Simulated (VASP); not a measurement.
## Mo(110) in VASP

Wanted: what it costs to take an electron out of Mo(110), held as cut.

Main program and level: VASP 6.6.1; r2SCAN; plane waves and PAW (Mo).

## 1. The structure

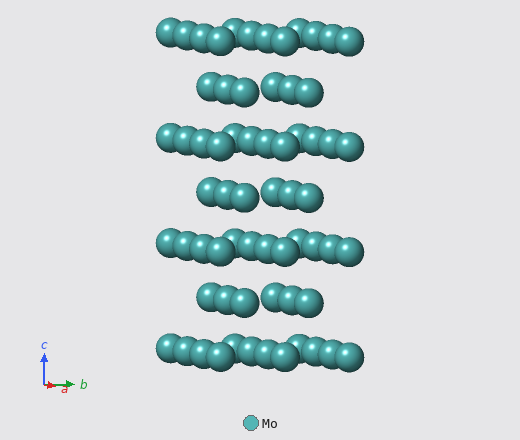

The cell as given, from the side, with the c axis up (molybdenum teal). 3×2×1 cells are drawn. Some periodic images of atoms are drawn too.

The cell holds 7 atoms: 7 Mo. Cell: a = 2.728 Å, b = 2.728 Å, c = 31.364 Å, α = 90.0°, β = 90.0°, γ = 70.5°. Vacuum lies along c.

As a file:

```xyz
7
Lattice="2.2274 -1.5750 0.0000 2.2274 1.5750 0.0000 0.0000 0.0000 31.3643" Properties=species:S:1:pos:R:3
Mo    0.0000    0.0000    9.0000
Mo    2.2274    0.0000   11.2274
Mo    0.0000    0.0000   13.4548
Mo    2.2274    0.0000   15.6822
Mo    0.0000    0.0000   17.9095
Mo    2.2274    0.0000   20.1369
Mo    0.0000    0.0000   22.3643
```

## 2. Potential and states of the slab

A static run writes the electrostatic potential without exchange and correlation (LVHAR), which is flat in the vacuum and gives the level to count from. The dipole correction cancels the field that unlike faces would set up across the vacuum.

Contents of INCAR:

```
SYSTEM = Mo
PREC = Normal
ENCUT = 300
EDIFF = 1E-06
NELM = 120
ISMEAR = -1
SIGMA = 0.1
LREAL = .FALSE.
ALGO = Normal
METAGGA = R2SCAN
LASPH = .TRUE.
NBANDS = 39
LORBIT = 11
LWAVE = .FALSE.
LCHARG = .TRUE.
IDIPOL = 3
LDIPOL = .TRUE.
DIPOL = 0.5 0.5 0.5
LVHAR = .TRUE.
LVACPOTAV = .TRUE.
LELF = .TRUE.
NEDOS = 1500
```

Contents of POSCAR:

```
Mo
1.0
    2.2273863607     -1.5750000000      0.0000000000
    2.2273863607      1.5750000000      0.0000000000
    0.0000000000      0.0000000000     31.3643181644
Mo
7
Direct
    0.0000000000      0.0000000000      0.2869502838
    0.5000000000      0.5000000000      0.3579668559
    0.0000000000      0.0000000000      0.4289834279
    0.5000000000      0.5000000000      0.5000000000
    0.0000000000      0.0000000000      0.5710165721
    0.5000000000      0.5000000000      0.6420331441
    0.0000000000      0.0000000000      0.7130497162
```

Contents of KPOINTS:

```
Automatic mesh
0
Gamma
16 16 1
0 0 0
```

Contents of KPOINTS_OPT:

```
Line mode
14
Line-mode
Reciprocal
  0.00000000   0.00000000   0.00000000 GAMMA
  0.37500000  -0.37500000   0.00000000 X

  0.37500000  -0.37500000   0.00000000 X
  0.62500000   0.37500000   0.00000000 A1

  0.62500000   0.37500000   0.00000000 A1
  0.50000000   0.50000000   0.00000000 Y

  0.50000000   0.50000000   0.00000000 Y
  0.00000000   0.00000000   0.00000000 GAMMA
```

PAW data sets: Mo (PBE family, release 64).

Run with:

```
> mpirun -np 2 vasp_std
```

Output:

```text
[banner, memory and clock lines left out]
running    2 mpi-ranks, on    1 nodes
 distrk:  each k-point on    2 cores,    1 groups
 distr:  one band on    1 cores,    2 groups

 POSCAR found type information on POSCAR Mo
 POSCAR found :  1 types and       7 ions
|                                                                             |
|               ----> ADVICE to this user running VASP <----                  |
|                                                                             |
|     You enforced a specific xc type in the INCAR file but a different       |
|     [... a line on the potential file left out ...]
|     I HOPE YOU KNOW WHAT YOU ARE DOING!                                     |
|                                                                             |

 LDA part: xc-table for (None), standard interpolation
|                                                                             |
|           W    W    AA    RRRRR   N    N  II  N    N   GGGG   !!!           |
|           W    W   A  A   R    R  NN   N  II  NN   N  G    G  !!!           |
|           W    W  A    A  R    R  N N  N  II  N N  N  G       !!!           |
|           W WW W  AAAAAA  RRRRR   N  N N  II  N  N N  G  GGG   !            |
|           WW  WW  A    A  R   R   N   NN  II  N   NN  G    G                |
|           W    W  A    A  R    R  N    N  II  N    N   GGGG   !!!           |
|                                                                             |
|     The number of bands has been changed from the values supplied in        |
|     The orbitals not found in the WAVECAR file will be initialized with     |
|     random numbers, which is usually adequate. For correlated               |
|     calculations, however, you should redo the groundstate calculation.     |
|     I found NBANDS = 39. Now, NBANDS = 40.                                  |
|                                                                             |

 POSCAR, INCAR and KPOINTS ok, starting setup
 FFT: planning ... GRIDC
 FFT: planning ... GRID_SOFT
 FFT: planning ... GRID
 WAVECAR not read
 entering main loop
       N       E                     dE             d eps       ncg     rms          rms(c)
DAV:   1     0.115012747738E+02    0.11501E+02   -0.12688E+04  5888   0.569E+02
DAV:   2    -0.175077096080E+03   -0.18658E+03   -0.16916E+03  7528   0.165E+02
DAV:   3    -0.186176751387E+03   -0.11100E+02   -0.10308E+02  7496   0.366E+01
DAV:   4    -0.186496210691E+03   -0.31946E+00   -0.31522E+00  6936   0.642E+00
DAV:   5    -0.186505119293E+03   -0.89086E-02   -0.88811E-02  7952   0.933E-01    0.366E+01
DAV:   6    -0.191787935365E+03   -0.52828E+01   -0.44084E+01  8120   0.234E+01    0.240E+01
DAV:   7    -0.282850855016E+03   -0.91063E+02   -0.37866E+02  9392   0.786E+01    0.540E+01
DAV:   8    -0.206776330844E+03    0.76075E+02   -0.15372E+02  7176   0.367E+01    0.268E+01
DAV:   9    -0.181894480622E+03    0.24882E+02   -0.52410E+01  8336   0.295E+01    0.970E+00
DAV:  10    -0.179985452392E+03    0.19090E+01   -0.12608E+01  7480   0.139E+01    0.534E+00
DAV:  11    -0.180358081602E+03   -0.37263E+00   -0.87023E-01  6976   0.438E+00    0.487E+00
DAV:  12    -0.180337704374E+03    0.20377E-01   -0.42542E-02  7408   0.836E-01    0.477E+00
DAV:  13    -0.180215252840E+03    0.12245E+00   -0.95083E-02  7296   0.115E+00    0.390E+00
DAV:  14    -0.180125251142E+03    0.90002E-01   -0.26289E-01  7160   0.187E+00    0.200E+00
DAV:  15    -0.180103438766E+03    0.21812E-01   -0.10516E-01  7656   0.114E+00    0.113E+00
DAV:  16    -0.180102395195E+03    0.10436E-02   -0.40860E-02  6960   0.843E-01    0.506E-01
DAV:  17    -0.180101620796E+03    0.77440E-03   -0.29906E-03  6720   0.262E-01    0.401E-01
DAV:  18    -0.180099784225E+03    0.18366E-02   -0.47586E-03  7440   0.240E-01    0.181E-01
DAV:  19    -0.180100048157E+03   -0.26393E-03   -0.48426E-04  7408   0.844E-02    0.131E-01
DAV:  20    -0.180100289659E+03   -0.24150E-03   -0.21098E-04  7312   0.543E-02    0.797E-02
DAV:  21    -0.180100508617E+03   -0.21896E-03   -0.16236E-04  7312   0.489E-02    0.172E-02
DAV:  22    -0.180100598264E+03   -0.89647E-04   -0.24880E-05  7008   0.250E-02    0.135E-02
DAV:  23    -0.180100657273E+03   -0.59009E-04   -0.19236E-05  6760   0.168E-02    0.918E-03
DAV:  24    -0.180100735831E+03   -0.78558E-04   -0.11922E-05  6688   0.136E-02    0.978E-03
DAV:  25    -0.180100748218E+03   -0.12386E-04   -0.38713E-06  6488   0.109E-02    0.563E-03
DAV:  26    -0.180100745737E+03    0.24805E-05   -0.28390E-06  5832   0.906E-03    0.379E-03
DAV:  27    -0.180100744742E+03    0.99557E-06   -0.52561E-07  4608   0.433E-03
|                                                                             |
|           W    W    AA    RRRRR   N    N  II  N    N   GGGG   !!!           |
|           W    W   A  A   R    R  NN   N  II  NN   N  G    G  !!!           |
|           W    W  A    A  R    R  N N  N  II  N N  N  G       !!!           |
|           W WW W  AAAAAA  RRRRR   N  N N  II  N  N N  G  GGG   !            |
|           WW  WW  A    A  R   R   N   NN  II  N   NN  G    G                |
|           W    W  A    A  R    R  N    N  II  N    N   GGGG   !!!           |
|                                                                             |
|     Did not find any points to average over, which means that no vacuum     |
|     field-free region was found. Please increase the size of  your cell     |
|     in the dimension of the dipole correction to obtain accurate            |
|     workfunction values.                                                    |
|                                                                             |

   1 F= -.18010074E+03 E0= -.18001846E+03  d E =-.164576E+00
 Start KPOINTS_OPT (optional k-point list driver)
k-point batch [1-56\56]
       N       E                     dE             ncg
DAV:   1     0.697709006501E+04   -0.53421E+05     4552
DAV:   2    -0.337560784161E+04   -0.10353E+05     5848
DAV:   3    -0.398595709048E+04   -0.61035E+03     5768
DAV:   4    -0.400230523556E+04   -0.16348E+02     5528
DAV:   5    -0.400274033254E+04   -0.43510E+00     5904
DAV:   6    -0.400274967939E+04   -0.93468E-02     5840
DAV:   7    -0.400274992130E+04   -0.24191E-03     5888
DAV:   8    -0.400274992788E+04   -0.65796E-05     4368
DAV:   9    -0.400274992831E+04   -0.42374E-06     3736
```

Wall time 3.9 min (2 MPI ranks of Intel Xeon 6975P-C (Granite Rapids), shared host); peak memory 0.57 GiB.

The logs omit lines about the potential files and the build; timing stands in the text.

OUTCAR, selected parts (step 2):

```text
ion  position               nearest neighbor table
   1  0.000  0.000  0.287-   2 2.73   2 2.73   2 3.15   2 3.15
   2  0.500  0.500  0.358-   3 2.73   3 2.73   1 2.73   1 2.73   3 3.15   3 3.15   1 3.15   1 3.15

  LATTYP: Found a base centered orthorhombic cell.
 ALAT       =     3.1500000000
 B/A-ratio  =     1.4142135623
 C/A-ratio  =     9.9569264014

 Subroutine GETGRP returns: Found  8 space group operations
 (whereof  8 operations were pure point group operations)

The static configuration has the point symmetry D_2h.

 Found     73 irreducible k-points:

   k-points           NKPTS =     73   k-points in BZ     NKDIM =     73   number of bands    NBANDS=     40

   dimension x,y,z NGX =    12 NGY =   12 NGZ =  140
   dimension x,y,z NGXF=    24 NGYF=   24 NGZF=  280

   ENCUT  =  300.0 eV  22.05 Ry    4.70 a.u.   3.85  3.85 44.29*2*pi/ulx,y,z

   NELECT =      42.0000    total number of electrons

 k-points in reciprocal lattice and weights: Automatic mesh
   0.00000000  0.00000000  0.00000000       0.004
   0.06250000  0.00000000  0.00000000       0.016
   0.12500000  0.00000000  0.00000000       0.016
   0.18750000  0.00000000  0.00000000       0.016
   0.25000000  0.00000000  0.00000000       0.016
   0.31250000  0.00000000  0.00000000       0.016
   0.37500000  0.00000000  0.00000000       0.016
   0.43750000  0.00000000  0.00000000       0.016
   0.50000000  0.00000000  0.00000000       0.008
[...]
-0.43750000  0.43750000  0.00000000       0.008
   0.50000000  0.50000000  0.00000000       0.004

 dipolmoment           0.000000      0.000000     -0.000000 electrons x Angstroem

 average (electrostatic) potential at core
       1 -46.8345       2 -46.9995       3 -46.9225       4 -46.9390       5 -46.9225
       6 -46.9995       7 -46.8345

 E-fermi :   1.0730

 k-point     1 :       0.0000    0.0000    0.0000
  band No.  band energies     occupation
    ...
     18      -0.3937      2.00000
     19      -0.1991      1.99999
     20      -0.0360      1.99997
     21       0.3534      1.99850
     22       0.8462      1.81246
     23       1.2495      0.29236
     24       1.7076      0.00350
     25       2.3359      0.00001
     26       2.3454      0.00001
     27       2.3808      0.00000
    ...

 k-point     2 :       0.0625    0.0000    0.0000
  band No.  band energies     occupation
    ...
     18      -0.3413      2.00000
     19      -0.1971      1.99999
     20      -0.0853      1.99998
     21       0.5115      1.99274
     22       0.6162      1.97945
     23       1.4015      0.07215
     24       1.4231      0.05857
     25       1.8820      0.00061
     26       2.2334      0.00002
     27       2.2913      0.00001
    ...

 k-point     3 :       0.1250    0.0000    0.0000
  band No.  band energies     occupation
    ...
     20       0.0437      1.99993
     21       0.3383      1.99871
     22       0.6497      1.97139
     23       1.0494      1.11766
     24       1.0682      1.02389
     25       1.8542      0.00081
     26       2.0884      0.00008
     27       2.1353      0.00005
     28       2.3481      0.00001
     29       2.3846      0.00000
    ...

  Total       -6.6026796     -5.9127867     -4.2184539      0.0000000      0.0000000      0.0000000
  in kB      -48.0716294    -43.0487786    -30.7129783      0.0000000      0.0000000      0.0000000
  external PRESSURE =     -40.6111288 kB  Pullay stress =       0.0000000 kB

  energy-cutoff  :      300.00
  volume of cell :      220.06
      direct lattice vectors                 reciprocal lattice vectors
     2.227386361 -1.575000000  0.000000000     0.224478343 -0.317460317  0.000000000
     2.227386361  1.575000000  0.000000000     0.224478343  0.317460317  0.000000000
     0.000000000  0.000000000 31.364318164     0.000000000  0.000000000  0.031883365

 POSITION                                       TOTAL-FORCE (eV/Angst)
 -----------------------------------------------------------------------------------
      0.00000      0.00000      9.00000        -0.000000      0.000000      0.756078
      2.22739      0.00000     11.22739         0.000000      0.000000     -0.689098
      0.00000      0.00000     13.45477         0.000000      0.000000     -0.012119
      2.22739      0.00000     15.68216         0.000000      0.000000      0.000000
      0.00000      0.00000     17.90955        -0.000000      0.000000      0.012119
      2.22739      0.00000     20.13693         0.000000      0.000000      0.689098
      0.00000      0.00000     22.36432         0.000000      0.000000     -0.756078
 -----------------------------------------------------------------------------------
    total drift:                                0.000000     -0.000000     -0.000000

  FREE ENERGIE OF THE ION-ELECTRON SYSTEM (eV)
  ---------------------------------------------------
  free  energy   TOTEN  =      -180.1007447416 eV

  energy  without entropy=     -179.9361689863  energy(sigma->0) =     -180.01845686

 vacuum level on the upper side and lower side of the slab         5.793         5.793

 total charge
# of ion       s       p       d       tot
------------------------------------------
    1        0.495   0.409   4.273   5.177
    2        0.519   0.566   4.336   5.421
    3        0.520   0.572   4.342   5.433
    4        0.522   0.578   4.328   5.428
    5        0.520   0.572   4.342   5.433
    6        0.519   0.566   4.336   5.421
    7        0.495   0.409   4.273   5.177
--------------------------------------------------
tot          3.590   3.671  30.230  37.491

[... 3 further parts left out ...]
```

The PAW data sets were made with PBE, which is usual practice but a small mismatch for other functionals. The data set Mo keeps the semicore shell frozen, which is cheaper and a little less accurate.

This step gave:

* electronic cycles: 27
* electrons: 42
* free energy (TOTEN): -180.1007 eV
* energy at zero smearing: -180.0185 eV
* Fermi energy: 1.073 eV
* metallic: yes
* DOS at the Fermi level: 4.991 states/eV/cell
* dipole moment: 0, 0, 0 e·Å
* vacuum levels: 5.793, 5.793 eV
* work functions of the upper and lower face: 4.720, 4.720 eV

Electronic bands along the path, in eV, zero at the Fermi level; # counts the bands kept:

| point | #18 | #19 | #20 | #21 | #22 | #23 | #24 | #25 |
| --- | --- | --- | --- | --- | --- | --- | --- | --- |
| Γ | -1.47 | -1.27 | -1.11 | -0.72 | -0.23 | 0.18 | 0.64 | 1.26 |
| X | -1.26 | -0.31 | 0.21 | 0.25 | 0.78 | 1.71 | 1.89 | 1.90 |
| A1 | -1.26 | -0.31 | 0.21 | 0.25 | 0.78 | 1.71 | 1.89 | 1.90 |
| Y | 0.46 | 0.53 | 0.87 | 1.04 | 1.21 | 1.39 | 1.63 | 2.33 |
| Γ | -1.47 | -1.27 | -1.11 | -0.72 | -0.23 | 0.18 | 0.64 | 1.26 |

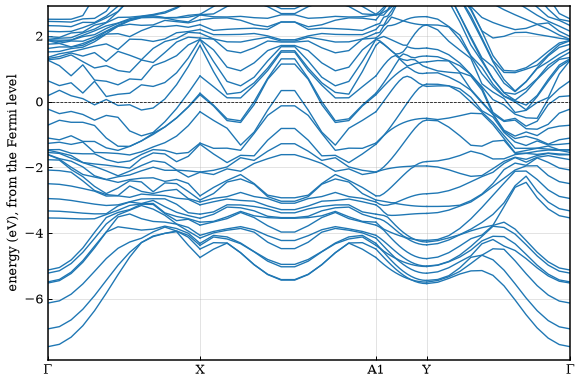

Electronic bands along the path.

The density of states has structure finer than the step of the table below, so its rows give means over 1 eV, whole bins alone (the curve runs from -8.46 to 7.99 eV). Peaks (eV: height): total -4.0: 9.23, -3.0: 11.4, -1.8: 11.0, 2.5: 12.4; Mo s -5.0: 1.45, -1.8: 0.336; Mo p -4.0: 0.686, -3.0: 0.777, -1.8: 1.25, 3.3: 0.383; Mo d -3.0: 9.60, -1.8: 8.37, 2.5: 11.6.

The density of states by energy, zero at the Fermi level; means over each step; values in states/eV/cell:

| energy (eV) | total | Mo s | Mo p | Mo d |
| --- | --- | --- | --- | --- |
| -7 | 0.287 | 0.208 | 0.0141 | 0.00287 |
| -6 | 0.887 | 0.483 | 0.0740 | 0.163 |
| -5 | 5.68 | 1.29 | 0.340 | 3.32 |
| -4 | 8.18 | 0.927 | 0.591 | 5.77 |
| -3 | 9.74 | 0.151 | 0.644 | 8.24 |
| -2 | 9.11 | 0.258 | 0.944 | 7.09 |
| -1 | 5.81 | 0.210 | 0.788 | 4.01 |
| 0 | 5.22 | 0.124 | 0.541 | 3.84 |
| 1 | 8.40 | 0.108 | 0.429 | 7.12 |
| 2 | 10.9 | 0.0855 | 0.263 | 10.1 |
| 3 | 8.16 | 0.167 | 0.322 | 7.28 |
| 4 | 3.33 | 0.123 | 0.273 | 2.64 |
| 5 | 1.70 | 0.0997 | 0.289 | 1.08 |
| 6 | 1.18 | 0.0711 | 0.282 | 0.622 |
| 7 | 0.706 | 0.0455 | 0.208 | 0.301 |

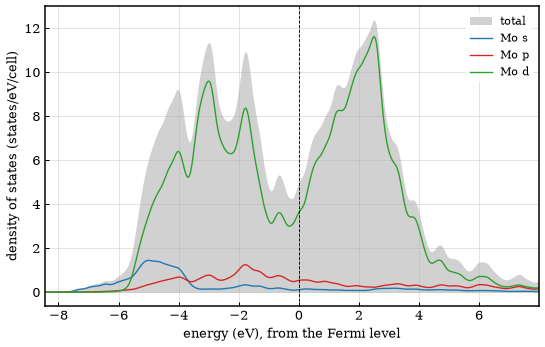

Density of states, plotted against energy.

The planar average of the electrostatic potential oscillates, so the rows of the table below give means over windows of 2.24 Å about each position, cut where the curve ends. Its maxima inside the range that stand out by 2 % of the span (Å: eV): 10.1: -2.04, 12.3: -2.19, 14.6: -2.11, 16.8: -2.11, 19.0: -2.19, 21.3: -2.04. Its minima: 9.0: -10.6, 11.2: -11.1, 13.4: -11.0, 15.7: -11.0, 17.9: -11.0, 20.2: -11.1, 22.4: -10.6.

Zero at the Fermi level. Planar average of the electrostatic potential against height; means over each step:

| height (Å) | planar average of the electrostatic potential (eV) |
| --- | --- |
| 1.12 | 4.72 |
| 3.36 | 4.72 |
| 5.60 | 4.67 |
| 7.84 | -1.24 |
| 10.08 | -6.70 |
| 12.32 | -6.87 |
| 14.56 | -6.80 |
| 16.80 | -6.80 |
| 19.04 | -6.87 |
| 21.28 | -6.70 |
| 23.52 | -1.27 |
| 25.76 | 4.67 |
| 28.00 | 4.72 |
| 30.24 | 4.72 |

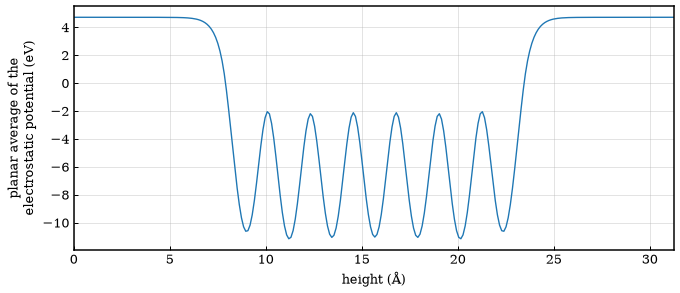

Planar average of the electrostatic potential against height.

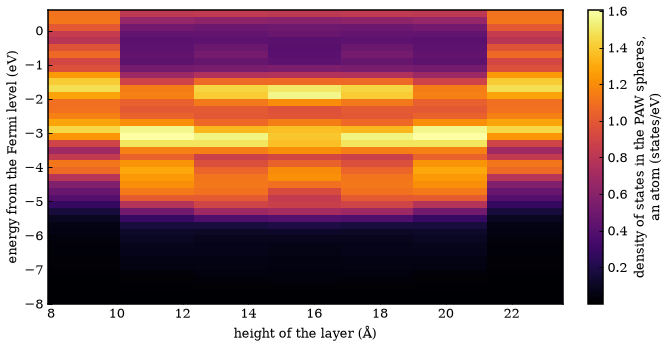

Density of states in the PAW spheres, an atom over height of the layer and energy from the Fermi level.

Force by atom:

| atom | x (eV/Å) | y (eV/Å) | z (eV/Å) | size |
| --- | --- | --- | --- | --- |
| Mo1 | 0.000 | 0.000 | 0.756 | 0.756 |
| Mo2 | 0.000 | 0.000 | -0.689 | 0.689 |
| Mo3 | 0.000 | 0.000 | -0.012 | 0.012 |
| Mo4 | 0.000 | 0.000 | 0.000 | 0.000 |
| Mo5 | 0.000 | 0.000 | 0.012 | 0.012 |
| Mo6 | 0.000 | 0.000 | 0.689 | 0.689 |
| Mo7 | 0.000 | 0.000 | -0.756 | 0.756 |

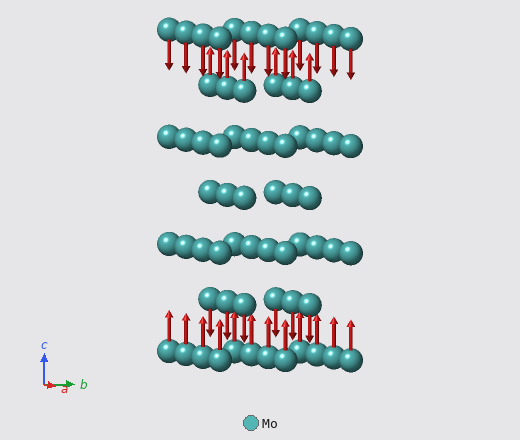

Force as arrows, the longest 0.756 eV/Å. 3×2×1 cells are drawn. Some periodic images of atoms are drawn too.

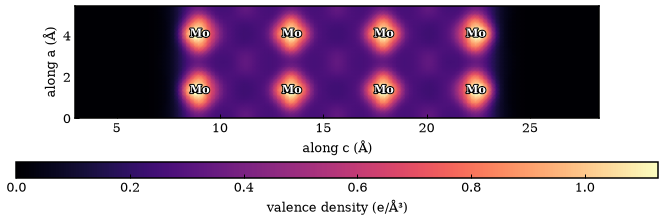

Valence density in the ca plane at fractional y = 0.000, with atoms of Mo within 0.2 Å of it. It is the smooth field of the valence electrons, not physical close to the nuclei. The map starts off the cell's origin, so that atoms lie inside it. The far vacuum is left out of the map.

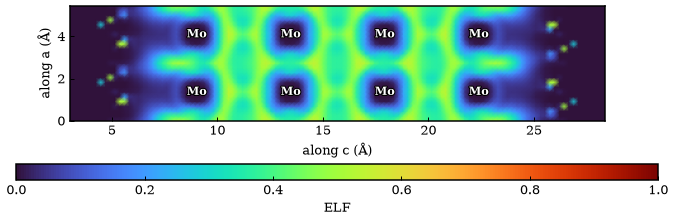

ELF in the ca plane at fractional y = 0.000, with atoms of Mo within 0.2 Å of it. It is the smooth field of the valence electrons, not physical close to the nuclei. The map starts off the cell's origin, so that atoms lie inside it. The far vacuum is left out of the map.

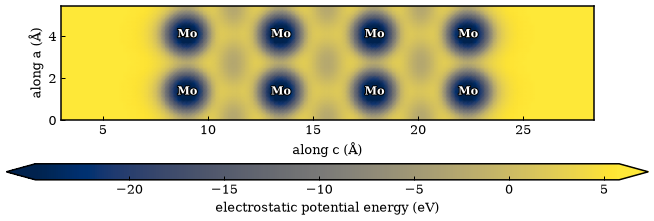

Electrostatic potential energy in the ca plane at fractional y = 0.000, with atoms of Mo within 0.2 Å of it. With pseudopotentials it is smooth inside the atoms' cores, unlike the true potential. The map starts off the cell's origin, so that atoms lie inside it. The far vacuum is left out of the map.

The map of layer states is cut here 0.5 eV above the Fermi level, so it leaves out the states above that.

The vacuum level lies 4.72 eV above the Fermi level at the upper face; both faces agree, as the slab has next to no dipole.

The program found no field-free point at its default tolerance, but its printed level agrees with the flat part of the planar average.

On this mesh the fine structure of the density of states is sampling noise, and high empty states may be cut by the number of bands.

## 3. Derived quantities

This step: slab, r2SCAN; plane waves and PAW (VASP 6.6.1).

This step runs nothing: it gathers the runs above.

## 4. What came out

```
work function of the clean slab : 4.72 eV
```

In words: The work function is 4.72 eV at both faces. No atom was relaxed. The cell in the plane was kept as given and was not relaxed here.

[Lines on the potential files, build, host, timing and source positions are cut from VASP's logs without a mark.]

[Logs are printed without paths, hosts, clocks, repeated set-up lines and the standing remarks that a program may print on its own settings, such as how far it seeks lower states.]

[Hosts, paths, dates, database ids (printed as entryN), source tags and the programs' standing remarks are cut or masked in the printed files.]

[Runs that stopped without an error message from VASP are left out.]

[In band tables of VASP the shares of atoms and orbitals are scaled to a sum of 1 inside the atoms' spheres.]
